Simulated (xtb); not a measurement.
**C2H8SSi2 (SMILES CC(=S)[SiH2][SiH3]) at GFN1-xTB**

Wanted: ionisation and attachment energies of C2H8SSi2. 

Program for the calculation: xtb 6.7.1 later snapshot.

6 further runs of the same task are left out: 6 set aside as unsound or not needed.

### 1 The structure to begin with

The species is C2H8SSi2 (13 atoms), meant as a singlet with charge 0. SMILES: `CC(=S)[SiH2][SiH3]`. Geometry: optimised at GFN2-xTB. This is one conformer, not always the lowest.

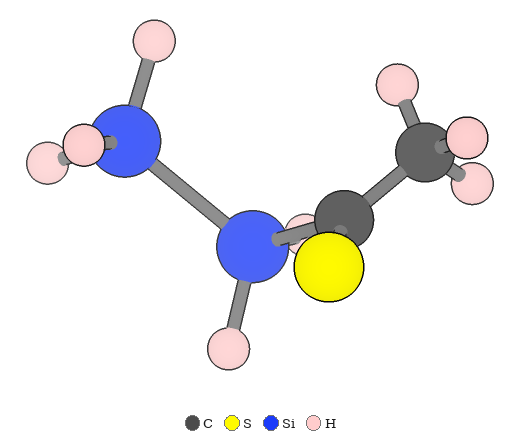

The structure, seen from a chosen angle (carbon dark grey, sulfur yellow, silicon blue, hydrogen pink).

### 2 Charged excitations at GFN1-xTB

Contents of .CHRG:

```
0
```

Contents of .UHF:

```
0
```

Contents of coord:

```
$coord
     -3.043120464791      0.892347573310      2.416695151739  c
     -0.693661768566      1.901442426598      1.255590728985  c
      1.155302963551      3.803810818998      2.824422460388  s
      0.284290398189      0.830005508458     -2.024274624699  si
      3.032783662889     -2.546840589942     -1.546476271349  si
     -4.669740021085      1.536196161231      1.325718465470  h
     -3.253428085201      1.507264454263      4.368328704207  h
     -3.037148930237     -1.167416108010      2.338252620306  h
      1.359053234308      3.055479273646     -3.264407393985  h
     -2.087448169045      0.212197346534     -3.337218541567  h
      4.028121309991     -3.335461096271     -4.004310760821  h
      1.748790350251     -4.743042497459     -0.443537618711  h
      5.176205519746     -1.946002168617      0.091235977297  h
$end
```

The run is started by

```sh
$ xtb coord --vipea --acc 0.1 -P 1 > xtb.out
```

Standard output:

```text
* xtb version 6.7.1
   ID    Z sym.   atoms
    1    6 c      1, 2
    2   16 s      3
    3   14 si     4, 5
    4    1 h      6-13

           -------------------------------------------------
          |                Calculation Setup                |
           -------------------------------------------------

          program call               : xtb coord --vipea --acc 0.1 -P 1
          coordinate file            : coord
          omp threads                :                     1

           -------------------------------------------------
          |                 G F N 1 - x T B                 |
           -------------------------------------------------

      * Hamiltonian:
        H0-scaling (s, p, d)           1.850000    2.250000    2.000000
        zeta-weighting                 0.000000
      * Dispersion:
        s8                             2.400000
        a1                             0.630000
        a2                             5.000000
        s9                             0.000000
      * Repulsion:
        kExp                           1.500000
        rExp                           1.000000
      * Coulomb:
        alpha                          2.000000
        third order                    atomic
        anisotropic                    false
      * Halogen bond correction:
        rad-scale                      1.300000
        damping                        0.440000

          ...................................................
          :                      SETUP                      :
          :.................................................:
          :  # basis functions                  54          :
          :  # atomic orbitals                  51          :
          :  # shells                           29          :
          :  # electrons                        30          :
          :  # halogen bonds                     0          :
          :  max. iterations                   250          :
          :  Hamiltonian                  GFN1-xTB          :
          :  restarted?                      false          :
          :  GBSA solvation                  false          :
          :  PC potential                    false          :
          :  electronic temp.          300.0000000     K    :
          :  accuracy                    0.1000000          :
          :  -> integral cutoff          0.3500000E+02      :
          :  -> integral neglect         0.1000000E-08      :
          :  -> SCF convergence          0.1000000E-06 Eh   :
          :  -> wf. convergence          0.2000000E-05 e    :
          :  Broyden damping             0.4000000          :
          :  net charge                          0          :
          :  unpaired electrons                  0          :
          ...................................................

 iter      E             dE          RMSdq      gap      omega  full diag
   1    -16.0024852 -0.160025E+02  0.629E+00    1.77       0.0  T
   2    -16.0377436 -0.352584E-01  0.389E+00    1.58       1.0  T
   3    -16.0094941  0.282495E-01  0.170E+00    2.02       1.0  T
   4    -16.0426402 -0.331460E-01  0.451E-01    1.63       1.0  T
   5    -16.0442828 -0.164267E-02  0.113E-01    1.71       1.0  T
   6    -16.0444329 -0.150087E-03  0.118E-02    1.69       2.4  T
   7    -16.0444331 -0.212131E-06  0.462E-03    1.69       6.0  T
   8    -16.0444332 -0.101978E-06  0.136E-03    1.69      20.4  T
   9    -16.0444333 -0.190215E-07  0.160E-04    1.69     173.3  T
  10    -16.0444333 -0.825118E-10  0.741E-05    1.69     374.4  T
  11    -16.0444333 -0.374492E-10  0.203E-05    1.69    1363.4  T
  12    -16.0444333 -0.223466E-11  0.543E-06    1.69    5107.8  T
  13    -16.0444333 -0.312639E-12  0.172E-06    1.69   16153.0  T

   *** convergence criteria satisfied after 13 iterations ***

         #    Occupation            Energy/Eh            Energy/eV
      -------------------------------------------------------------
         1        2.0000           -0.8532264             -23.2175
       ...           ...                  ...                  ...
         9        2.0000           -0.4868445             -13.2477
        10        2.0000           -0.4868183             -13.2470
        11        2.0000           -0.4797905             -13.0558
        12        2.0000           -0.4658993             -12.6778
        13        2.0000           -0.4557639             -12.4020
        14        2.0000           -0.4258710             -11.5885
        15        2.0000           -0.3862197             -10.5096 (HOMO)
        16                         -0.3242626              -8.8236 (LUMO)
        17                         -0.2637682              -7.1775
        18                         -0.2582754              -7.0280
        19                         -0.2074633              -5.6454
        20                         -0.1967923              -5.3550
       ...                                ...                  ...
        51                          1.5726106              42.7929
      -------------------------------------------------------------
                  HL-Gap            0.0619571 Eh            1.6859 eV
             Fermi-level           -0.3552412 Eh           -9.6666 eV

 SCC (total)                   0 d,  0 h,  0 min,  0.015 sec
 SCC setup                      ...        0 min,  0.000 sec (  0.603%)
 Dispersion                     ...        0 min,  0.000 sec (  0.260%)
 classical contributions        ...        0 min,  0.000 sec (  0.072%)
 integral evaluation            ...        0 min,  0.003 sec ( 21.659%)
 iterations                     ...        0 min,  0.006 sec ( 37.320%)
 molecular gradient             ...        0 min,  0.006 sec ( 39.133%)
 printout                       ...        0 min,  0.000 sec (  0.862%)

         :::::::::::::::::::::::::::::::::::::::::::::::::::::
         ::                     SUMMARY                     ::
         :::::::::::::::::::::::::::::::::::::::::::::::::::::
         :: total energy             -15.891751214043 Eh    ::
         :: gradient norm              0.022995055171 Eh/a0 ::
         :: HOMO-LUMO gap              1.685937473659 eV    ::
         ::.................................................::
         :: SCC energy               -16.044433258016 Eh    ::
         :: -> electrostatic           0.011278910678 Eh    ::
         :: repulsion energy           0.158579012432 Eh    ::
         :: dispersion energy         -0.005896968459 Eh    ::
         :: halogen bond corr.         0.000000000000 Eh    ::
         :: add. restraining           0.000000000000 Eh    ::
         :: total charge              -0.000000000000 e     ::
         :::::::::::::::::::::::::::::::::::::::::::::::::::::

           -------------------------------------------------
          |        vertical delta SCC IP calculation        |
           -------------------------------------------------

 iter      E             dE          RMSdq      gap      omega  full diag
   1    -15.4619485 -0.154619E+02  0.203E+00    1.69       0.0  T
   2    -15.3903907  0.715578E-01  0.310E+00    1.16       1.0  T
   3    -15.5538912 -0.163500E+00  0.796E-01    1.61       1.0  T
   4    -15.5541662 -0.275076E-03  0.586E-01    1.61       1.0  T
   5    -15.5546079 -0.441696E-03  0.152E-01    1.57       1.0  T
   6    -15.5546501 -0.422064E-04  0.104E-01    1.61       1.0  T
   7    -15.5548521 -0.202009E-03  0.635E-02    1.59       1.0  T
   8    -15.5549385 -0.863093E-04  0.302E-02    1.60       1.0  T
   9    -15.5549539 -0.154456E-04  0.110E-02    1.60       2.5  T
  10    -15.5549568 -0.291260E-05  0.383E-03    1.60       7.2  T
  11    -15.5549571 -0.298828E-06  0.133E-04    1.60     208.0  T
  12    -15.5549571  0.377709E-09  0.178E-04    1.60     156.2  T
  13    -15.5549571 -0.604766E-09  0.452E-05    1.60     614.0  T
  14    -15.5549571 -0.493223E-10  0.275E-06    1.60   10096.7  T
  15    -15.5549571  0.301981E-13  0.234E-06    1.60   11836.6  T
     SCC iter.                  ...        0 min,  0.006 sec
     gradient                   ...        0 min,  0.006 sec
------------------------------------------------------------------------
empirical IP shift (eV):    4.8455
delta SCC IP (eV):    8.4738
------------------------------------------------------------------------
           -------------------------------------------------
          |        vertical delta SCC EA calculation        |
           -------------------------------------------------

 iter      E             dE          RMSdq      gap      omega  full diag
   1    -16.1594115 -0.161594E+02  0.258E+00    2.22       0.0  T
   2    -16.2366543 -0.772427E-01  0.149E+00    0.31       1.0  T
   3    -16.2507075 -0.140532E-01  0.125E+00    1.07       1.0  T
   4    -16.2589977 -0.829023E-02  0.750E-01    0.63       1.0  T
   5    -16.2589115  0.861697E-04  0.280E-01    0.54       1.0  T
   6    -16.2593297 -0.418157E-03  0.583E-02    0.64       1.0  T
   7    -16.2593554 -0.257188E-04  0.238E-02    0.62       1.2  T
   8    -16.2593580 -0.255651E-05  0.122E-02    0.62       2.3  T
   9    -16.2593590 -0.102094E-05  0.413E-03    0.62       6.7  T
  10    -16.2593590 -0.652403E-09  0.152E-03    0.62      18.2  T
  11    -16.2593590 -0.211774E-07  0.201E-04    0.62     137.7  T
  12    -16.2593590 -0.442935E-09  0.781E-05    0.62     355.3  T
  13    -16.2593590 -0.112159E-09  0.721E-06    0.62    3844.2  T
  14    -16.2593590 -0.394351E-12  0.237E-06    0.62   11679.8  T
     SCC iter.                  ...        0 min,  0.005 sec
     gradient                   ...        0 min,  0.006 sec
------------------------------------------------------------------------
empirical EA shift (eV):    4.8455
delta SCC EA (eV):    1.0029
------------------------------------------------------------------------
           -------------------------------------------------
          |                Property Printout                |
           -------------------------------------------------

    * Orbital Energies and Occupations

         #    Occupation            Energy/Eh            Energy/eV
      -------------------------------------------------------------
         1        2.0000           -0.6170985             -16.7921
       ...           ...                  ...                  ...
         4        2.0000           -0.4415564             -12.0154
         5        2.0000           -0.3816388             -10.3849
         6        2.0000           -0.3649116              -9.9297
         7        2.0000           -0.3638994              -9.9022
         8        2.0000           -0.3369560              -9.1690
         9        2.0000           -0.3357039              -9.1350
        10        2.0000           -0.3205976              -8.7239
        11        2.0000           -0.3020672              -8.2197
        12        2.0000           -0.2783980              -7.5756
        13        2.0000           -0.2564939              -6.9796
        14        2.0000           -0.2332600              -6.3473
        15        2.0000           -0.1707262              -4.6457
        16        1.0000           -0.1110486              -3.0218 (HOMO)
        17        0.0000           -0.0882545              -2.4015 (LUMO)
        18                         -0.0786048              -2.1389
        19                         -0.0319536              -0.8695
        20                         -0.0241245              -0.6565
        21                         -0.0075394              -0.2052
        22                          0.0304321               0.8281
        23                          0.0568234               1.5462
        24                          0.0716444               1.9495
        25                          0.0741046               2.0165
        26                          0.0800972               2.1796
        27                          0.0871019               2.3702
       ...                                ...                  ...
        51                          1.7458100              47.5059
      -------------------------------------------------------------
                  HL-Gap            0.0227941 Eh            0.6203 eV
             Fermi-level           -0.1202695 Eh           -3.2727 eV

  Mulliken/CM5 charges         n(s)   n(p)   n(d)
     1     -0.07647 -0.21625   1.005  3.071  0.000
     2     -0.03901  0.00020   1.067  2.972  0.000
     3     -0.37809 -0.39761   1.919  4.455  0.004
     4     -0.09042 -0.30224   1.253  2.215  0.623
     5      0.00896 -0.24544   1.295  2.226  0.470
     6     -0.00706  0.04599   1.007  0.000  0.000
     7     -0.00754  0.04614   1.008  0.000  0.000
     8     -0.00203  0.05144   1.002  0.000  0.000
     9     -0.07280  0.01372   1.073  0.000  0.000
    10     -0.08382  0.00083   1.084  0.000  0.000
    11     -0.09841 -0.01331   1.098  0.000  0.000
    12     -0.08299  0.00143   1.083  0.000  0.000
    13     -0.07035  0.01511   1.070  0.000  0.000

Wiberg/Mayer (AO) data.
largest (>0.10) Wiberg bond orders for each atom

 ---------------------------------------------------------------------------
     #   Z sym  total        # sym  WBO       # sym  WBO       # sym  WBO
 ---------------------------------------------------------------------------
     1   6      3.990 --     2      0.992     7      0.981     6      0.975
                             8      0.975
     2   6      3.866 --     3      1.420     4      1.251     1      0.992
                             5      0.151
     3  16      1.901 --     2      1.420     4      0.285
     4  14      4.610 --     2      1.251     5      1.093    10      0.915
                             9      0.913     3      0.285
     5  14      4.220 --     4      1.093    11      0.931    13      0.930
                            12      0.927     2      0.151
     6   1      1.022 --     1      0.975
     7   1      1.033 --     1      0.981
     8   1      1.021 --     1      0.975
     9   1      0.994 --     4      0.913
    10   1      0.990 --     4      0.915
    11   1      0.983 --     5      0.931
    12   1      0.989 --     5      0.927
    13   1      0.991 --     5      0.930
 ---------------------------------------------------------------------------

Topologies differ in total number of bonds
Writing topology from bond orders to xtbtopo.mol

 dipole moment from electron density (au)
     X       Y       Z
  -0.9883  -1.6109  -0.5325  total (Debye):    4.991

           -------------------------------------------------
          | TOTAL ENERGY              -16.106676969279 Eh   |
          | GRADIENT NORM               0.106366463260 Eh/α |
          | HOMO-LUMO GAP               0.620259735145 eV   |
           -------------------------------------------------

------------------------------------------------------------------------
------------------------------------------------------------------------
 total:
 * wall-time:     0 d,  0 h,  0 min,  0.051 sec
 *  cpu-time:     0 d,  0 h,  0 min,  0.051 sec
 * ratio c/w:     1.000 speedup
 SCF:
 * wall-time:     0 d,  0 h,  0 min,  0.044 sec
 *  cpu-time:     0 d,  0 h,  0 min,  0.044 sec
 * ratio c/w:     1.000 speedup
```

Standard error:

```text
normal termination of xtb
```

Wall time 0.062 s (1 thread of Arm Neoverse V1, shared host).

### 3 What came out

Level: GFN1-xTB.

```
                                  quantity          value
                              total energy   -15.89175 Eh
                         dispersion energy  -15.48 kJ/mol
vertical ionisation energy (program's own)        8.47 eV
vertical electron affinity (program's own)        1.00 eV
```
